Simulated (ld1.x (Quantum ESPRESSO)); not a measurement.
**Pseudopotential generation for V: TM, PBE**

Task: generate the file, and judge it by its errors in other configurations, its logarithmic derivatives, its ghosts and its cutoff.

The numbers are computed with ld1.x (Quantum ESPRESSO) 7.5 (PBE, fully relativistic, spin-unpolarised reference atom).

## (1) Settings

The settings as typed:

| Property | Result |
| --- | --- |
| element | vanadium (V, Z = 23) |
| type | norm-conserving Troullier–Martins (Kleinman–Bylander form) |
| frozen core | [Ar] |
| valence charge | 5 |
| reference configuration | 3d3 4s2 4p0 |
| partial waves | 4s (bound): rc 2.10 bohr; 4p (bound, empty): rc 4.00 bohr; 4f channel at 0.4 Ry: rc 3.20 bohr; 3d (bound): rc 1.10 bohr |
| local potential | the d channel |
| core correction | Bessel-smoothed model core inside 0.95 bohr |

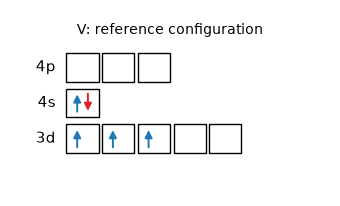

The outer shells as boxes. The arrows follow Hund's rule for the drawing; the calculation itself is spin-unpolarised.

## (2) Generation

File V.in:

```
 &input
   title='V', zed=23., rel=2, dft='PBE', iswitch=3,
   config='[Ar] 3d3 4s2 4p0 4f-2', rel_dist='average',
   nld=7, rlderiv=4.35, eminld=-2.0, emaxld=5.0, deld=0.02
 /
 &inputp
   pseudotype=2, tm=.true., lloc=2,
   nlcc=.true., new_core_ps=.true., rcore=0.95,
   file_pseudopw='V.UPF', file_wfcaegen='ae.wfc', file_wfcncgen='nc.wfc', file_beta='beta', file_chi='chi'
 /
4
4S  1  0   2.00   0.00  2.10  2.10  0.0
4P  2  1   0.00   0.00  4.00  4.00  0.0
4F  4  3  -2.00   0.40  3.20  3.20  0.0
3D  3  2   3.00   0.00  1.10  1.10  0.0
 &test
   configts(1)='3d3 4s2 4p0'
 /
```

Started as:

```sh
ld1.x < V.in > V.out
```

What the program wrote to V.out (without the banner and most projector matrices):

```text
     Program LD1 v.7.5
     --------------------------- All-electron run ----------------------------

     V
     dirac relativistic calculation

     atomic number is 23.00
     dft =PBE   lsd =0 sic =0 latt =0  beta=0.20 tr2=1.0E-14
     Exchange-correlation= PBE
                           (   1   4   3   4   0   0   0)
     mesh =1181 r(mesh) = 100.93793 a.u. xmin = -7.00 dx = 0.01250
     1 Ry =  13.60569312 eV, c = 137.03599908

     n l j   nl                  e(Ry)          e(Ha)          e(eV)
     Spin orbit split results
     1 0 0.5 1S 1( 2.00)      -394.2256      -197.1128     -5363.7125
     2 0 0.5 2S 1( 2.00)       -44.2828       -22.1414      -602.4980
     2 1 0.5 2P 1( 2.00)       -37.3198       -18.6599      -507.7614
     2 1 1.5 2P 1( 4.00)       -36.7980       -18.3990      -500.6620
     3 0 0.5 3S 1( 2.00)        -5.1613        -2.5806       -70.2225
     3 1 0.5 3P 1( 2.00)        -3.2772        -1.6386       -44.5886
     3 1 1.5 3P 1( 4.00)        -3.2161        -1.6080       -43.7570
     3 2 1.5 3D 1( 1.20)        -0.3825        -0.1913        -5.2047
     3 2 2.5 3D 1( 1.80)        -0.3777        -0.1889        -5.1390
     4 0 0.5 4S 1( 2.00)        -0.3456        -0.1728        -4.7015
     4 1 0.5 4P 1( 0.00)        -0.1076        -0.0538        -1.4646
     4 1 1.5 4P 1( 0.00)        -0.1054        -0.0527        -1.4336
     Averaged results
     1 0     1S 1( 2.00)      -394.2256      -197.1128     -5363.7125
     2 0     2S 1( 2.00)       -44.2828       -22.1414      -602.4980
     2 1     2P 1( 6.00)       -36.9719       -18.4860      -503.0285
     3 0     3S 1( 2.00)        -5.1613        -2.5806       -70.2225
     3 1     3P 1( 6.00)        -3.2365        -1.6182       -44.0342
     3 2     3D 1( 3.00)        -0.3796        -0.1898        -5.1653
     4 0     4S 1( 2.00)        -0.3456        -0.1728        -4.7015
     4 1     4P 1( 0.00)        -0.1061        -0.0531        -1.4439

     final scf error:  6.5E-15 reached in  29 iterations

     Etot =   -1898.036111 Ry,    -949.018055 Ha,  -25824.096860 eV

     Ekin =    1918.417360 Ry,     959.208680 Ha,   26101.397879 eV
     Encl =   -4520.495567 Ry,   -2260.247784 Ha,  -61504.475454 eV
     Eh   =     794.314036 Ry,     397.157018 Ha,   10807.193015 eV
     Exc  =     -90.271939 Ry,     -45.135970 Ha,   -1228.212300 eV

     normalization and overlap integrals

     s(1S/1S) =  1.000000  <r> =   0.0664  <r2> =    0.0059  r(max) =   0.0435
     s(2S/2S) =  1.000000  <r> =   0.3080  <r2> =    0.1122  r(max) =   0.2565
     s(2P/2P) =  1.000000  <r> =   0.2722  <r2> =    0.0914  r(max) =   0.2074
     s(2P/2P) =  1.000000  <r> =   0.2749  <r2> =    0.0931  r(max) =   0.2100
     s(3S/3S) =  1.000000  <r> =   0.9484  <r2> =    1.0380  r(max) =   0.8204
     s(3P/3P) =  1.000000  <r> =   1.0109  <r2> =    1.2053  r(max) =   0.8411
     s(3P/3P) =  1.000000  <r> =   1.0194  <r2> =    1.2256  r(max) =   0.8517
     s(3D/3D) =  1.000000  <r> =   1.4451  <r2> =    2.8385  r(max) =   0.8954
     s(3D/3D) =  1.000000  <r> =   1.4515  <r2> =    2.8655  r(max) =   0.8954
     s(4S/4S) =  1.000000  <r> =   3.3505  <r2> =   12.9916  r(max) =   2.7580
     s(4P/4P) =  1.000000  <r> =   4.6970  <r2> =   26.1991  r(max) =   3.6310
     s(4P/4P) =  1.000000  <r> =   4.7378  <r2> =   26.6537  r(max) =   3.6767

     ------------------------ End of All-electron run ------------------------

     --------------------- Generating NC pseudopotential ---------------------

      Generating local pot.: lloc=2, j= 1.50, matching radius rcloc =   1.1000

      Generating local pot.: lloc=2, j= 2.50, matching radius rcloc =   1.1000

      Computing core charge for nlcc:

       r > 0.95 : true rho core
      Core charge pseudized with two Bessel functions
      Integrated core pseudo-charge :   9.75

     Fully relativistic calculation: |psi|^2

     Wfc 4S LC norm =  0.99997569 SC norm =  0.00002373 missing  0.00000058

     Wfc 4P LC norm =  0.99998761 SC norm =  0.00001233 missing  0.00000007

     Wfc 4P LC norm =  0.99998781 SC norm =  0.00001071 missing  0.00000148

      Wfc   4S  rcut= 2.095  Using Troullier-Martins method

      Wfc   4P  rcut= 4.013  Using Troullier-Martins method

      Wfc   4P  rcut= 4.013  Using Troullier-Martins method

      Wfc   4F  rcut= 3.204  Using Troullier-Martins method

      Wfc   4F  rcut= 3.204  Using Troullier-Martins method

     ------------------- End of pseudopotential generation -------------------

     [... the all-electron block is printed once more ...]


     Computing logarithmic derivative in   4.35261
     Computing logarithmic derivative in   4.35261
     Computing the partial wave expansion
     R is outside the sphere for l=    0 j= 0.50
     R is outside the sphere for l=    1 j= 0.50
     R is outside the sphere for l=    1 j= 1.50
       no projector for channel:   2
       no projector for channel:   2
     R is outside the sphere for l=    3 j= 2.50
     R is outside the sphere for l=    3 j= 3.50

     ---------------------- Testing the pseudopotential ----------------------

     V
     dirac relativistic calculation

     atomic number is 23.00   valence charge is  5.00
     dft =PBE   lsd =0 sic =0 latt =0  beta=0.20 tr2=1.0E-14
     mesh =1181 r(mesh) = 100.93793 xmin = -7.00 dx = 0.01250

     n l  j  nl             e AE (Ry)       e PS (Ry)    De AE-PS (Ry)
     3 2 1.5 3D   1( 1.20)       -0.38254       -0.37961       -0.00292
     3 2 2.5 3D   1( 1.80)       -0.37771       -0.37961        0.00190
     1 0 0.5 4S   1( 2.00)       -0.34555       -0.34555       -0.00000
     2 1 0.5 4P   1( 0.00)       -0.10765       -0.10765       -0.00000
     2 1 1.5 4P   1( 0.00)       -0.10537       -0.10537        0.00000

     eps = 7.4E-15  iter = 26

     Etot =   -1898.036111 Ry,    -949.018055 Ha,  -25824.096860 eV
     Etotps =   -28.146332 Ry,     -14.073166 Ha,    -382.950352 eV

     Ekin =      25.680828 Ry,      12.840414 Ha,     349.405465 eV
     Encl =     -44.386802 Ry,     -22.193401 Ha,    -603.913213 eV
     Ehrt =      10.933982 Ry,       5.466991 Ha,     148.764401 eV
     Ecxc =     -21.222658 Ry,     -10.611329 Ha,    -288.748971 eV
     (Ecc =     -15.771870 Ry,      -7.885935 Ha,    -214.587220 eV)
     Epseu=       0.848319 Ry,       0.424159 Ha,      11.541965 eV

     ---------------------- End of pseudopotential test ----------------------
```

Wall time 2.1 s (1 thread, shared host). (Generation and the later configuration tests together.)

(Continued in part 2 of 2.)
